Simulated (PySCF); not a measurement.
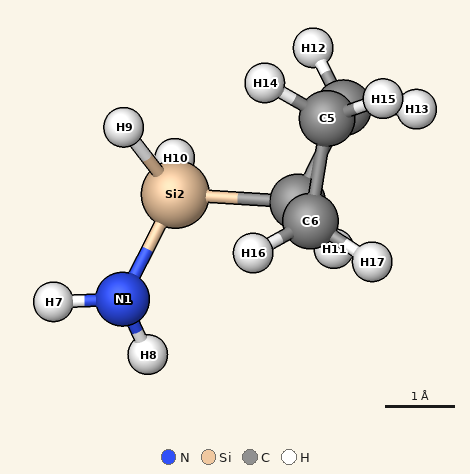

Fig. 1: The input geometry of run 1 (ball-and-stick view, seen at a tilt; atoms are numbered from 1 in the order of the input).

## Two runs on C₄H₁₁NSi

System: C₄H₁₁NSi, SMILES N[SiH2]C1CCC1.
Method of run 1: GIAO WP04/pcSseg-1 NMR shielding, non-relativistic, gas phase (PySCF 2.14.0).

The geometry comes from this level: PBE0-D3(BJ)/def2-SVP. Text and figures count atoms from 1; the logs count them from 0 in places.

## The input, run 1
```
{"job": {"kind": "nmr", "xc": "WP04", "basis": "pcSseg-1", "pop": false}, "charge": 0, "multiplicity": 1}
N      2.506254     0.838083     0.510822
Si     1.369423    -0.472336     0.600147
C      0.023405    -0.222173    -0.687813
C     -1.238877    -1.090187    -0.444844
C     -1.921974     0.140412     0.182059
C     -0.848913     1.038242    -0.463718
H      3.125272     1.001538     1.297412
H      3.004961     0.995025    -0.358921
H      0.798754    -0.438068     1.984398
H      1.943211    -1.849145     0.394259
H      0.479836    -0.318506    -1.688527
H     -1.137008    -1.991309     0.183190
H     -1.715900    -1.394159    -1.389842
H     -1.845383     0.135723     1.279927
H     -2.971725     0.328369    -0.088798
H     -0.421346     1.849574     0.146519
H     -1.192540     1.472395    -1.415830
```

The first line tells a small driver script what to run in PySCF; the rest is the geometry in Å.

Launched with:
```bash
OMP_NUM_THREADS=1 python <driver script> task.json out
```

Hardware: 1 CPU thread, shared host.

## Output (run 1)
```
coarse grid: 13856 points
cycle   1  E = -511.7461437435  dE =  3.762e-01  |g| = 8.487e-01  |ddm| = 3.676e+00
cycle   2  E = -511.5283764877  dE =  2.178e-01  |g| = 1.258e+00  |ddm| = 1.817e+00
cycle   3  E = -511.9109077061  dE = -3.825e-01  |g| = 8.665e-02  |ddm| = 1.294e+00
cycle   4  E = -511.9123823169  dE = -1.475e-03  |g| = 3.908e-02  |ddm| = 1.177e-01
cycle   5  E = -511.9127187242  dE = -3.364e-04  |g| = 1.313e-02  |ddm| = 4.253e-02
cycle   6  E = -511.9127571829  dE = -3.846e-05  |g| = 1.969e-03  |ddm| = 1.207e-02
cycle   7  E = -511.9127580558  dE = -8.729e-07  |g| = 6.321e-04  |ddm| = 2.176e-03
final grid: 126848 points
cycle   8  E = -511.9621543564  dE = -5.033e-05  |g| = 9.170e-03  |ddm| = 3.353e-02
cycle   9  E = -511.9621317682  dE =  2.259e-05  |g| = 1.337e-02  |ddm| = 1.855e-02
cycle  10  E = -511.9621748232  dE = -4.305e-05  |g| = 6.708e-04  |ddm| = 1.109e-02
cycle  11  E = -511.9621749025  dE = -7.936e-08  |g| = 2.677e-04  |ddm| = 8.478e-04
cycle  12  E = -511.9621749170  dE = -1.448e-08  |g| = 8.220e-05  |ddm| = 2.593e-04
cycle  13  E = -511.9621749184  dE = -1.404e-09  |g| = 2.029e-05  |ddm| = 8.978e-05
cycle  14  E = -511.9621749185  dE = -9.743e-11  |g| = 4.871e-06  |ddm| = 2.187e-05
converged SCF energy = -511.9621749185

GIAO shielding tensors (ppm)
atom      isotropic    diamagn.    paramagn.     s11        s22        s33       span
  0 N      244.481     318.375     -73.894    210.727    249.941    272.774     62.047
  1 Si     370.543     882.379    -511.836    330.579    357.418    423.632     93.053
  2 C      150.643     254.875    -104.231    134.954    148.987    167.990     33.036
  3 C      146.678     251.519    -104.841    133.662    143.837    162.536     28.874
  4 C      146.820     252.392    -105.572    130.405    147.450    162.605     32.200
  5 C      145.332     250.470    -105.138    131.061    142.491    162.444     31.383
  6 H       31.378      29.056       2.322     24.232     27.370     42.532     18.299
  7 H       31.805      31.049       0.755     24.520     28.913     41.980     17.460
  8 H       27.778      31.687      -3.909     24.692     27.062     31.580      6.888
  9 H       27.461      30.178      -2.717     23.715     26.211     32.458      8.743
 10 H       30.184      33.265      -3.081     26.373     29.043     35.135      8.763
 11 H       30.092      31.419      -1.328     26.535     28.014     35.725      9.190
 12 H       29.492      30.634      -1.142     26.856     27.168     34.452      7.596
 13 H       29.594      32.005      -2.411     26.590     28.307     33.885      7.295
 14 H       29.845      29.129       0.717     26.487     26.744     36.305      9.818
 15 H       29.565      31.950      -2.385     25.636     28.476     34.585      8.949
 16 H       29.464      31.090      -1.626     26.903     27.262     34.228      7.325
```

For run 2 the input was changed thus:
```diff
-"xc": "WP04"
+"xc": "BHandHLYP"
```

How does run 2 compare with run 1?

The total energies belong to different methods, so their difference says nothing on which is more stable or more accurate. The HOMO goes from −8.23 to −8.50 eV. The LUMO goes from −0.63 to 1.73 eV. The dipole moment goes from 0.99 to 1.07 D. Of all shieldings, the largest change is that of Si2, by +15.7 ppm. The functional changes from WP04 to BHandHLYP. Exact exchange removes part of the self-interaction error of semilocal functionals, which pushes filled and empty levels apart. The SCF takes 11 iterations against 14.

## Output (run 2)
```
coarse grid: 13856 points
cycle   1  E = -503.0342905428  dE =  6.178e-01  |g| = 4.139e-01  |ddm| = 3.536e+00
cycle   2  E = -503.0487382682  dE = -1.445e-02  |g| = 3.651e-01  |ddm| = 6.086e-01
cycle   3  E = -503.0774515693  dE = -2.871e-02  |g| = 4.777e-02  |ddm| = 3.257e-01
cycle   4  E = -503.0779717255  dE = -5.202e-04  |g| = 9.702e-03  |ddm| = 4.779e-02
cycle   5  E = -503.0779886634  dE = -1.694e-05  |g| = 4.241e-03  |ddm| = 1.108e-02
cycle   6  E = -503.0779929311  dE = -4.268e-06  |g| = 5.343e-04  |ddm| = 4.055e-03
final grid: 126848 points
cycle   7  E = -503.1069869434  dE = -1.466e-05  |g| = 3.615e-03  |ddm| = 1.408e-02
cycle   8  E = -503.1069870327  dE = -8.935e-08  |g| = 3.639e-03  |ddm| = 6.490e-03
cycle   9  E = -503.1069902102  dE = -3.177e-06  |g| = 1.510e-04  |ddm| = 3.059e-03
cycle  10  E = -503.1069902161  dE = -5.889e-09  |g| = 6.659e-05  |ddm| = 2.775e-04
cycle  11  E = -503.1069902171  dE = -9.924e-10  |g| = 1.728e-05  |ddm| = 7.736e-05
converged SCF energy = -503.1069902171

GIAO shielding tensors (ppm)
atom      isotropic    diamagn.    paramagn.     s11        s22        s33       span
  0 N      259.335     316.245     -56.911    224.399    265.010    288.595     64.197
  1 Si     386.258     878.300    -492.042    344.021    371.541    443.212     99.191
  2 C      165.888     252.200     -86.312    148.240    167.131    182.293     34.054
  3 C      161.922     248.627     -86.705    148.927    160.064    176.776     27.849
  4 C      161.813     250.002     -88.188    144.956    163.371    177.113     32.157
  5 C      160.442     247.352     -86.910    146.323    158.200    176.803     30.480
  6 H       31.211      28.848       2.364     23.658     26.628     43.348     19.690
  7 H       31.694      30.553       1.141     24.002     28.301     42.778     18.776
  8 H       27.124      30.174      -3.050     23.910     26.392     31.070      7.160
  9 H       26.982      29.326      -2.344     23.087     25.722     32.138      9.052
 10 H       30.099      32.531      -2.432     25.913     28.599     35.785      9.872
 11 H       29.983      30.660      -0.677     26.127     27.618     36.205     10.078
 12 H       29.241      30.566      -1.324     26.229     26.734     34.761      8.531
 13 H       29.380      30.917      -1.537     26.139     27.871     34.129      7.989
 14 H       29.649      29.478       0.170     26.005     26.144     36.797     10.791
 15 H       29.413      30.780      -1.367     25.158     28.076     35.006      9.848
 16 H       29.205      30.813      -1.608     26.315     26.776     34.525      8.210
```

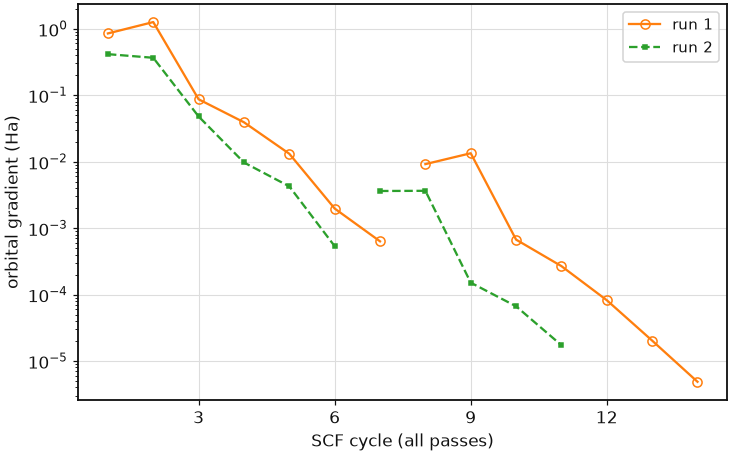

Fig. 2: Convergence of the two runs: orbital gradient against the SCF cycle. A break in a curve parts two SCF passes (coarse and final grid). Run 1 takes 14 cycles in all, and run 2 takes 11.

## The two runs side by side

| quantity | run 1 | run 2 |
| --- | --- | --- |
| outcome | converged | converged |
| total energy (hartree) | −511.962175 | −503.106990 |
| HOMO (eV) | −8.23 | −8.50 |
| LUMO (eV) | −0.63 | 1.73 |
| dipole moment (D) | 0.99 | 1.07 |
| shielding of N1 (ppm) | 244.5 | 259.3 |
| shielding of Si2 (ppm) | 370.5 | 386.3 |
| shielding of C3 (ppm) | 150.6 | 165.9 |
| shielding of C4 (ppm) | 146.7 | 161.9 |
| shielding of C5 (ppm) | 146.8 | 161.8 |
| shielding of C6 (ppm) | 145.3 | 160.4 |
| shielding of H9 (ppm) | 27.8 | 27.1 |
| SCF iterations | 14 | 11 |
| basis functions | 164 | 164 |
| wall time (shared host) | 18 s | 16 s |

Hardware for the timed runs behind this: one thread of Arm Neoverse V1. The machines were shared with other jobs.
